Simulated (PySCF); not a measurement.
# C₃H₈BNS: core binding energies at several levels of theory, part 3 of 4

PySCF 2.14.0. Atoms count from 0. The steps go on from the part before.

**7. Core-electron binding energies: HF, X2C**

What the job is given:

```
{"job": {"kind": "xps", "xc": "HF"}, "charge": 0, "multiplicity": 1}
C      3.033149     1.092126     0.105532
C      2.006456     0.239574     0.185618
S      0.322672     0.710905     0.263674
C     -0.517530    -0.888531     0.308614
B     -2.089288    -0.767557     0.178764
N     -2.731491     0.435816    -0.075198
H      2.890863     2.175930     0.076976
H      4.057221     0.714520     0.067556
H      2.179566    -0.842391     0.213890
H     -0.162693    -1.525115    -0.521408
H     -0.274661    -1.422065     1.243658
H     -2.760647    -1.770626     0.293013
H     -2.233170     1.309889    -0.201593
H     -3.734987     0.516078    -0.168580
```

With the program's defaults for keys left out, this is: delta-SCF UKS HF, pcX-2 on the ionised atom, pcseg-1 elsewhere, spin-free X2C.

The log of the run:

```text
ground state, core basis on atom 0 (C), 159 functions
  cycle   1  E = -595.85885708  |g| = 4.38e-01
  cycle   2  E = -595.92618599  |g| = 1.73e-01
  cycle   3  E = -595.93454585  |g| = 6.71e-02
  cycle   4  E = -595.93619592  |g| = 1.25e-02
  cycle   5  E = -595.93625881  |g| = 4.18e-03
  cycle   6  E = -595.93627177  |g| = 1.54e-03
  cycle   7  E = -595.93627369  |g| = 4.02e-04
  E(ground) = -595.93627369 Eh
hole in C 1s of atom 0
  cycle   1  E = -584.70439007  |g| = 1.49e+00
  cycle   2  E = -585.01815986  |g| = 8.80e-01
  cycle   3  E = -585.28079102  |g| = 1.18e-01
  cycle   4  E = -585.28870348  |g| = 3.19e-02
  cycle   5  E = -585.28992212  |g| = 1.94e-02
  cycle   6  E = -585.29089351  |g| = 1.11e-02
  cycle   7  E = -585.29129179  |g| = 7.70e-03
  cycle   8  E = -585.29156681  |g| = 5.24e-03
  cycle   9  E = -585.29173170  |g| = 1.86e-03
  cycle  10  E = -585.29175358  |g| = 8.24e-04
  cycle  11  E = -585.29175619  |g| = 4.13e-04
  E(ion) = -585.29175619 Eh   <S^2> = 0.8500   hole on atom = 1.000   binding energy = 289.652 eV
ground state, core basis on atom 1 (C), 159 functions
  cycle   1  E = -595.93871683  |g| = 2.80e-02
  cycle   2  E = -595.93880308  |g| = 6.64e-03
  cycle   3  E = -595.93881198  |g| = 3.76e-03
  cycle   4  E = -595.93881537  |g| = 3.65e-04
  E(ground) = -595.93881537 Eh
hole in C 1s of atom 1
  cycle   1  E = -584.66915356  |g| = 1.50e+00
  cycle   2  E = -584.92425660  |g| = 9.66e-01
  cycle   3  E = -585.24046891  |g| = 1.44e-01
  cycle   4  E = -585.25120336  |g| = 4.02e-02
  cycle   5  E = -585.25286931  |g| = 2.49e-02
  cycle   6  E = -585.25477921  |g| = 2.02e-02
  cycle   7  E = -585.25688409  |g| = 1.79e-02
  cycle   8  E = -585.25904461  |g| = 1.52e-02
  cycle   9  E = -585.26187936  |g| = 7.00e-03
  cycle  10  E = -585.26182172  |g| = 4.40e-03
  cycle  11  E = -585.26194794  |g| = 1.24e-03
  cycle  12  E = -585.26195054  |g| = 4.03e-04
  E(ion) = -585.26195054 Eh   <S^2> = 1.1405   hole on atom = 1.000   binding energy = 290.532 eV
ground state, core basis on atom 2 (S), 170 functions
  cycle   1  E = -596.07350551  |g| = 1.00e-01
  cycle   2  E = -596.07377379  |g| = 1.17e-02
  cycle   3  E = -596.07379478  |g| = 4.38e-03
  cycle   4  E = -596.07379949  |g| = 1.19e-03
  cycle   5  E = -596.07380028  |g| = 4.63e-04
  E(ground) = -596.07380028 Eh
hole in S 1s of atom 2
  cycle   1  E = -503.83513188  |g| = 5.05e+00
  cycle   2  E = -504.85570444  |g| = 1.15e+00
  cycle   3  E = -505.00997561  |g| = 1.52e-01
  cycle   4  E = -505.01809748  |g| = 3.66e-02
  cycle   5  E = -505.01872861  |g| = 7.40e-03
  cycle   6  E = -505.01878814  |g| = 4.18e-03
  cycle   7  E = -505.01880700  |g| = 1.68e-03
  cycle   8  E = -505.01881299  |g| = 8.11e-04
  cycle   9  E = -505.01881447  |g| = 3.88e-04
  E(ion) = -505.01881447 Eh   <S^2> = 0.7540   hole on atom = 1.000   binding energy = 2477.732 eV
hole in S 2p of atom 2
  cycle   1  E = -589.44125052  |g| = 1.49e+00
  cycle   2  E = -589.79450686  |g| = 5.65e-01
  cycle   3  E = -589.86685556  |g| = 4.94e-02
  cycle   4  E = -589.86842115  |g| = 2.33e-02
  cycle   5  E = -589.86879044  |g| = 8.52e-03
  cycle   6  E = -589.86891112  |g| = 5.20e-03
  cycle   7  E = -589.86896190  |g| = 2.34e-03
  cycle   8  E = -589.86897721  |g| = 1.28e-03
  cycle   9  E = -589.86898300  |g| = 9.38e-04
  cycle  10  E = -589.86898696  |g| = 8.61e-04
  cycle  11  E = -589.86898953  |g| = 8.52e-04
  cycle  12  E = -589.86899258  |g| = 8.50e-04
  cycle  13  E = -589.86899678  |g| = 8.49e-04
  cycle  14  E = -589.86900732  |g| = 8.46e-04
  cycle  15  E = -589.86905525  |g| = 8.20e-04
  cycle  16  E = -589.86910504  |g| = 7.13e-04
  cycle  17  E = -589.86908855  |g| = 1.20e-03
  cycle  18  E = -589.86894871  |g| = 4.42e-03
  cycle  19  E = -589.86911019  |g| = 9.21e-04
  cycle  20  E = -589.86913277  |g| = 6.06e-04
  cycle  21  E = -589.86914798  |g| = 1.00e-04
  E(ion) = -589.86914798 Eh   <S^2> = 0.8109   hole on atom = 1.001   binding energy = 168.837 eV
  2p3/2 = 168.422 eV   2p1/2 = 169.606 eV
ground state, core basis on atom 3 (C), 159 functions
  cycle   1  E = -595.93603551  |g| = 2.68e-02
  cycle   2  E = -595.93614571  |g| = 5.31e-03
  cycle   3  E = -595.93615535  |g| = 2.41e-03
  cycle   4  E = -595.93615743  |g| = 7.01e-04
  cycle   5  E = -595.93615775  |g| = 2.11e-04
  E(ground) = -595.93615775 Eh
hole in C 1s of atom 3
  cycle   1  E = -584.69160057  |g| = 1.50e+00
  cycle   2  E = -585.00687052  |g| = 8.50e-01
  cycle   3  E = -585.25455943  |g| = 1.24e-01
  cycle   4  E = -585.26169316  |g| = 2.66e-02
  cycle   5  E = -585.26240591  |g| = 1.66e-02
  cycle   6  E = -585.26289670  |g| = 9.92e-03
  cycle   7  E = -585.26317152  |g| = 4.39e-03
  cycle   8  E = -585.26323248  |g| = 1.89e-03
  cycle   9  E = -585.26324206  |g| = 9.02e-04
  cycle  10  E = -585.26324455  |g| = 4.86e-04
  E(ion) = -585.26324455 Eh   <S^2> = 0.7972   hole on atom = 1.000   binding energy = 290.425 eV
ground state, core basis on atom 4 (B), 159 functions
  cycle   1  E = -595.92961019  |g| = 2.51e-02
  cycle   2  E = -595.92970960  |g| = 5.33e-03
  cycle   3  E = -595.92971677  |g| = 2.17e-03
  cycle   4  E = -595.92971819  |g| = 3.96e-04
  E(ground) = -595.92971819 Eh
hole in B 1s of atom 4
  cycle   1  E = -588.33140741  |g| = 1.16e+00
  cycle   2  E = -588.60349056  |g| = 5.27e-01
  cycle   3  E = -588.72125448  |g| = 1.41e-01
  cycle   4  E = -588.73072003  |g| = 3.76e-02
  cycle   5  E = -588.73187430  |g| = 1.69e-02
  cycle   6  E = -588.73263849  |g| = 1.23e-02
  cycle   7  E = -588.73327261  |g| = 1.04e-02
  cycle   8  E = -588.73410002  |g| = 1.19e-02
  cycle   9  E = -588.73414256  |g| = 1.22e-02
  cycle  10  E = -588.73455742  |g| = 1.19e-02
  cycle  11  E = -588.73511061  |g| = 1.10e-02
  cycle  12  E = -588.73590259  |g| = 1.59e-02
  cycle  13  E = -588.73558781  |g| = 8.49e-03
  cycle  14  E = -588.73618378  |g| = 6.24e-03
  cycle  15  E = -588.73624877  |g| = 6.48e-03
  cycle  16  E = -588.73600148  |g| = 7.43e-03
  cycle  17  E = -588.73599954  |g| = 4.22e-03
  cycle  18  E = -588.73600989  |g| = 3.17e-03
  cycle  19  E = -588.73600897  |g| = 1.35e-03
  cycle  20  E = -588.73600498  |g| = 7.34e-04
  cycle  21  E = -588.73600413  |g| = 1.81e-04
  E(ion) = -588.73600413 Eh   <S^2> = 1.0032   hole on atom = 1.000   binding energy = 195.751 eV
ground state, core basis on atom 5 (N), 159 functions
  cycle   1  E = -595.94623814  |g| = 2.76e-02
  cycle   2  E = -595.94628693  |g| = 3.70e-03
  cycle   3  E = -595.94628958  |g| = 2.11e-03
  cycle   4  E = -595.94629045  |g| = 2.94e-04
  E(ground) = -595.94629045 Eh
hole in N 1s of atom 5
  cycle   1  E = -580.37795297  |g| = 1.84e+00
  cycle   2  E = -580.82040240  |g| = 9.72e-01
  cycle   3  E = -581.06393810  |g| = 9.92e-02
  cycle   4  E = -581.06761279  |g| = 2.15e-02
  cycle   5  E = -581.06815694  |g| = 1.19e-02
  cycle   6  E = -581.06833682  |g| = 5.22e-03
  cycle   7  E = -581.06837523  |g| = 1.89e-03
  cycle   8  E = -581.06838065  |g| = 7.23e-04
  cycle   9  E = -581.06838117  |g| = 2.14e-04
  E(ion) = -581.06838117 Eh   <S^2> = 0.7744   hole on atom = 1.000   binding energy = 404.849 eV
```

Run time: 54 s. Hardware: 1 thread of Arm Neoverse V1, shared host; peak memory 0.64 GiB.

Binding energies by hole, beside the orbital energy of the ground state; the difference holds orbital relaxation and, for a density functional, its self-interaction error:

```
     hole  stands for                environment  ΔSCF (eV; 2p as the shell's mean)  −ε (eV)   ⟨S²⟩
C1s on C0          C0       terminal =CH2 carbon                  289.65 (doubtful)    305.6  0.850
C1s on C1          C1                  alkene CH                  290.53 (doubtful)    306.7  1.141
S1s on S2          S2             sulfide sulfur                            2477.73   2509.9  0.754
S2p on S2          S2             sulfide sulfur                             168.82    180.5  0.811
C1s on C3          C3  sp3 CH2 bonded to B and S                             290.42    306.0  0.797
B1s on B4          B4    boron bonded to C, N, H                  195.75 (doubtful)    206.8  1.003
N1s on N5          N5  nitrogen bonded to B, 2 H                             404.85    423.6  0.774
```

Doubtful: the ion did not converge, its hole moved, or its ⟨S²⟩ is well above 0.75.

With the spin-orbit splitting: S2 2p3/2 168.42, 2p1/2 169.61 eV. The table gives each 2p level as the mean over the whole 2p shell (two parts 2p3/2, one part 2p1/2), which differs a little from the single hole in the log.

**8. Core holes by ΔSCF: SCAN, X2C**

Same as in step 7 but for these lines:

```diff
@@ -1,2 +1,2 @@
-{"job": {"kind": "xps", "xc": "HF"}, "charge": 0, "multiplicity": 1}
+{"job": {"kind": "xps", "basis": "pcX-1"}, "charge": 0, "multiplicity": 1}
 C      3.033149     1.092126     0.105532
```

Method: delta-SCF UKS SCAN, pcX-1 on the ionised atom, pcseg-1 elsewhere, spin-free X2C.

The log of the run:

```text
ground state, core basis on atom 0 (C), 138 functions
  cycle   1  E = -597.78035389  |g| = 5.29e-01
  cycle   2  E = -597.72936432  |g| = 6.93e-01
  cycle   3  E = -597.84874246  |g| = 1.29e-01
  cycle   4  E = -597.85319021  |g| = 4.26e-02
  cycle   5  E = -597.85360673  |g| = 2.18e-02
  cycle   6  E = -597.85372437  |g| = 4.25e-03
  cycle   7  E = -597.85372721  |g| = 2.26e-03
  cycle   8  E = -597.85372909  |g| = 6.55e-04
  cycle   9  E = -597.85373066  |g| = 9.66e-05
  E(ground) = -597.87937079 Eh
hole in C 1s of atom 0
  cycle   1  E = -586.62217438  |g| = 1.50e+00
  cycle   2  E = -585.47211929  |g| = 1.97e+00
  cycle   3  E = -586.97926214  |g| = 6.02e-01
  cycle   4  E = -587.06244339  |g| = 4.82e-01
  cycle   5  E = -587.20420844  |g| = 8.21e-02
  cycle   6  E = -587.20729387  |g| = 3.43e-02
  cycle   7  E = -587.20793125  |g| = 9.94e-03
  cycle   8  E = -587.20799311  |g| = 4.81e-03
  cycle   9  E = -587.20800551  |g| = 2.37e-03
  cycle  10  E = -587.20801163  |g| = 1.04e-03
  cycle  11  E = -587.20801411  |g| = 3.76e-04
  E(ion) = -587.23353823 Eh   <S^2> = 0.7796   hole on atom = 1.000   binding energy = 289.688 eV
ground state, core basis on atom 1 (C), 138 functions
  cycle   1  E = -597.85276251  |g| = 5.99e-02
  cycle   2  E = -597.84889764  |g| = 1.31e-01
  cycle   3  E = -597.85363997  |g| = 7.20e-03
  cycle   4  E = -597.85365337  |g| = 3.55e-03
  cycle   5  E = -597.85365930  |g| = 9.60e-04
  cycle   6  E = -597.85365971  |g| = 3.29e-04
  E(ground) = -597.87949055 Eh
hole in C 1s of atom 1
  cycle   1  E = -586.58119144  |g| = 1.51e+00
  cycle   2  E = -583.35642759  |g| = 2.48e+00
  cycle   3  E = -586.66783186  |g| = 9.00e-01
  cycle   4  E = -587.07461346  |g| = 4.22e-01
  cycle   5  E = -587.11818473  |g| = 2.67e-01
  cycle   6  E = -587.15308363  |g| = 1.24e-01
  cycle   7  E = -587.16375631  |g| = 2.79e-02
  cycle   8  E = -587.16435876  |g| = 1.27e-02
  cycle   9  E = -587.16461251  |g| = 8.94e-03
  cycle  10  E = -587.16479650  |g| = 7.16e-03
  cycle  11  E = -587.16500365  |g| = 4.70e-03
  cycle  12  E = -587.16503811  |g| = 1.41e-03
  cycle  13  E = -587.16504056  |g| = 9.03e-04
  cycle  14  E = -587.16504045  |g| = 3.15e-04
  E(ion) = -587.19113587 Eh   <S^2> = 0.8687   hole on atom = 1.000   binding energy = 290.845 eV
ground state, core basis on atom 2 (S), 150 functions
  cycle   1  E = -597.99858645  |g| = 2.64e-01
  cycle   2  E = -597.99773253  |g| = 7.27e-02
  cycle   3  E = -597.99496861  |g| = 1.24e-01
  cycle   4  E = -597.99906878  |g| = 1.35e-02
  cycle   5  E = -597.99911311  |g| = 6.85e-03
  cycle   6  E = -597.99912696  |g| = 8.66e-04
  cycle   7  E = -597.99912680  |g| = 2.15e-04
  E(ground) = -598.00876227 Eh
hole in S 1s of atom 2
  cycle   1  E = -505.76332358  |g| = 5.08e+00
  cycle   2  E = -505.71531026  |g| = 2.31e+00
  cycle   3  E = -505.76157206  |g| = 1.42e+00
  cycle   4  E = -506.87000067  |g| = 4.14e-01
  cycle   5  E = -506.93438704  |g| = 2.89e-01
  cycle   6  E = -506.97559124  |g| = 9.57e-02
  cycle   7  E = -506.97967804  |g| = 3.34e-02
  cycle   8  E = -506.98027930  |g| = 6.90e-03
  cycle   9  E = -506.98029476  |g| = 4.49e-03
  cycle  10  E = -506.98030358  |g| = 9.38e-04
  cycle  11  E = -506.98030291  |g| = 4.91e-04
  E(ion) = -506.98341632 Eh   <S^2> = 0.7515   hole on atom = 1.000   binding energy = 2476.926 eV
hole in S 2p of atom 2
  cycle   1  E = -591.32193451  |g| = 1.52e+00
  cycle   2  E = -591.01269481  |g| = 1.41e+00
  cycle   3  E = -591.62031097  |g| = 4.87e-01
  cycle   4  E = -591.73050304  |g| = 2.45e-01
  cycle   5  E = -591.75908449  |g| = 1.00e-01
  cycle   6  E = -591.76437139  |g| = 2.36e-02
  cycle   7  E = -591.76465677  |g| = 8.72e-03
  cycle   8  E = -591.76469260  |g| = 4.07e-03
  cycle   9  E = -591.76469915  |g| = 1.69e-03
  cycle  10  E = -591.76470134  |g| = 8.52e-04
  cycle  11  E = -591.76470304  |g| = 6.06e-04
  cycle  12  E = -591.76470496  |g| = 4.83e-04
  E(ion) = -591.78335212 Eh   <S^2> = 0.7535   hole on atom = 1.001   binding energy = 169.402 eV
  2p3/2 = 169.202 eV   2p1/2 = 170.457 eV
ground state, core basis on atom 3 (C), 138 functions
  cycle   1  E = -597.85245986  |g| = 4.75e-02
  cycle   2  E = -597.85171191  |g| = 6.92e-02
  cycle   3  E = -597.85294846  |g| = 8.55e-03
  cycle   4  E = -597.85296137  |g| = 6.14e-03
  cycle   5  E = -597.85296952  |g| = 1.75e-03
  cycle   6  E = -597.85297078  |g| = 4.70e-04
  E(ground) = -597.87860033 Eh
hole in C 1s of atom 3
  cycle   1  E = -586.59561913  |g| = 1.51e+00
  cycle   2  E = -584.98702494  |g| = 2.18e+00
  cycle   3  E = -586.86939592  |g| = 7.11e-01
  cycle   4  E = -587.08127073  |g| = 3.80e-01
  cycle   5  E = -587.15859299  |g| = 1.53e-01
  cycle   6  E = -587.16655977  |g| = 9.40e-02
  cycle   7  E = -587.17135916  |g| = 9.66e-03
  cycle   8  E = -587.17141674  |g| = 4.77e-03
  cycle   9  E = -587.17143356  |g| = 2.21e-03
  cycle  10  E = -587.17143847  |g| = 1.57e-03
  cycle  11  E = -587.17143922  |g| = 5.93e-04
  cycle  12  E = -587.17143988  |g| = 2.18e-04
  E(ion) = -587.19776623 Eh   <S^2> = 0.7724   hole on atom = 1.000   binding energy = 290.640 eV
ground state, core basis on atom 4 (B), 138 functions
  cycle   1  E = -597.85177065  |g| = 3.88e-02
  cycle   2  E = -597.85127228  |g| = 5.35e-02
  cycle   3  E = -597.85204097  |g| = 8.98e-03
  cycle   4  E = -597.85205861  |g| = 4.66e-03
  cycle   5  E = -597.85206759  |g| = 1.21e-03
  cycle   6  E = -597.85206354  |g| = 4.21e-04
  E(ground) = -597.87886961 Eh
hole in B 1s of atom 4
  cycle   1  E = -590.25265366  |g| = 1.17e+00
  cycle   2  E = -588.38358395  |g| = 1.88e+00
  cycle   3  E = -590.40056247  |g| = 6.27e-01
  cycle   4  E = -590.60448055  |g| = 3.15e-01
  cycle   5  E = -590.63042787  |g| = 2.22e-01
  cycle   6  E = -590.65939773  |g| = 6.35e-02
  cycle   7  E = -590.64891620  |g| = 1.32e-01
  cycle   8  E = -590.66335138  |g| = 2.72e-02
  cycle   9  E = -590.66300632  |g| = 3.58e-02
  cycle  10  E = -590.66416633  |g| = 8.69e-03
  cycle  11  E = -590.66428426  |g| = 5.72e-03
  cycle  12  E = -590.66434600  |g| = 4.04e-03
  cycle  13  E = -590.66437895  |g| = 2.64e-03
  cycle  14  E = -590.66439461  |g| = 1.12e-03
  cycle  15  E = -590.66439223  |g| = 2.35e-03
  cycle  16  E = -590.66439799  |g| = 4.80e-04
  E(ion) = -590.69187471 Eh   <S^2> = 1.0161   hole on atom = 1.000   binding energy = 195.568 eV
ground state, core basis on atom 5 (N), 138 functions
  cycle   1  E = -597.85410240  |g| = 3.46e-02
  cycle   2  E = -597.85362610  |g| = 5.52e-02
  cycle   3  E = -597.85429162  |g| = 5.21e-03
  cycle   4  E = -597.85429777  |g| = 2.86e-03
  cycle   5  E = -597.85430063  |g| = 6.97e-04
  cycle   6  E = -597.85429962  |g| = 1.52e-04
  E(ground) = -597.87781781 Eh
hole in N 1s of atom 5
  cycle   1  E = -582.26529625  |g| = 1.85e+00
  cycle   2  E = -579.67059881  |g| = 2.53e+00
  cycle   3  E = -582.65869518  |g| = 6.89e-01
  cycle   4  E = -582.88538247  |g| = 3.47e-01
  cycle   5  E = -582.94383168  |g| = 1.55e-01
  cycle   6  E = -582.95534096  |g| = 5.16e-02
  cycle   7  E = -582.95655006  |g| = 2.08e-02
  cycle   8  E = -582.95677019  |g| = 8.88e-03
  cycle   9  E = -582.95681770  |g| = 1.49e-03
  cycle  10  E = -582.95681748  |g| = 1.13e-03
  cycle  11  E = -582.95681957  |g| = 2.77e-04
  E(ion) = -582.97969755 Eh   <S^2> = 0.7638   hole on atom = 1.000   binding energy = 405.399 eV
```

Run time: 49 s. Hardware: 1 thread of Arm Neoverse V1, shared host; peak memory 0.52 GiB.

Binding energies by hole, beside the orbital energy of the ground state; the difference holds orbital relaxation and, for a density functional, its self-interaction error:

```csv
hole,stands for,environment,ΔSCF (eV; 2p as the shell's mean),−ε (eV),⟨S²⟩
C1s on C0,C0,terminal =CH2 carbon,289.69,273.2,0.780
C1s on C1,C1,alkene CH,290.84 (doubtful),274.4,0.869
S1s on S2,S2,sulfide sulfur,2476.93,2414.9,0.752
S2p on S2,S2,sulfide sulfur,169.62,158.1,0.754
C1s on C3,C3,sp3 CH2 bonded to B and S,290.64,274.0,0.772
B1s on B4,B4,"boron bonded to C, N, H",195.57 (doubtful),179.8,1.016
N1s on N5,N5,"nitrogen bonded to B, 2 H",405.40,386.0,0.764
```

Doubtful: the ion did not converge, its hole moved, or its ⟨S²⟩ is well above 0.75.

With the spin-orbit splitting: S2 2p3/2 169.20, 2p1/2 170.46 eV. The table gives each 2p level as the mean over the whole 2p shell (two parts 2p3/2, one part 2p1/2), which differs a little from the single hole in the log.

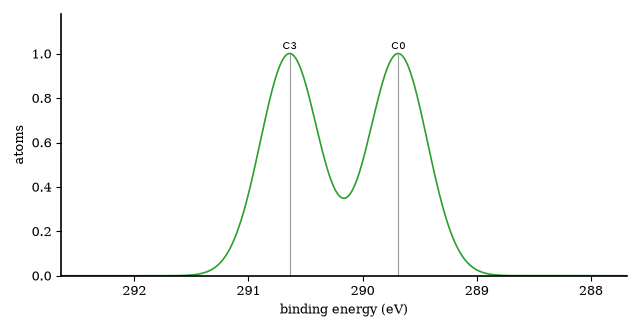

The C1s photoelectron lines, weighted by the number of atoms. Only 2 of the 3 C atoms are covered by sound results. Lines are broadened to a width of 0.60 eV (Gaussian).

[end of part 3 of 4]
